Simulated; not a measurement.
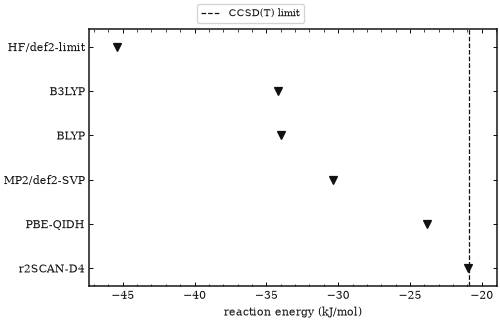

Electronic reaction energy of CH₆SiTe (C[SiH2][TeH]) + H₂ ([H][H]) → SiH₄Te ([SiH3][TeH]) + CH₄ (C) (SMILES in brackets) at several levels (functionals in def2-TZVPP unless a basis is named), isolated molecules at PBE0-D4 triple-zeta geometries, minima by their frequencies, no zero-point or thermal terms. The line is frozen-core CCSD(T) at the basis limit (MP2 extrapolated from triple and quadruple zeta, plus CCSD(T) less MP2 in a smaller set). PBE-QIDH holds a correlation term that converges slowly with the basis, so part of the distance to the limit is basis error. No dispersion term is added to B3LYP, BLYP and PBE-QIDH. The distance of MP2/def2-SVP to the limit includes basis error. Core potentials past Kr.

What range do the values span, the line included?

From −45.4 kJ/mol (HF/def2-limit) to −20.9 kJ/mol (CCSD(T) limit).

What do zero-point energy and temperature add?

Zero-point change 14.2 kJ/mol; at 298.15 K and 1 bar the CCSD(T) limit plus thermal terms gives an enthalpy of reaction of −9.5 and a free energy of −14.9 kJ/mol (harmonic PBE0-D4 modes, ideal gas).

Known limits of this run: outer-core shells are correlated without core-valence functions, which makes the correlated values less sure; spin-orbit coupling is left out, and with Te it can shift these values.
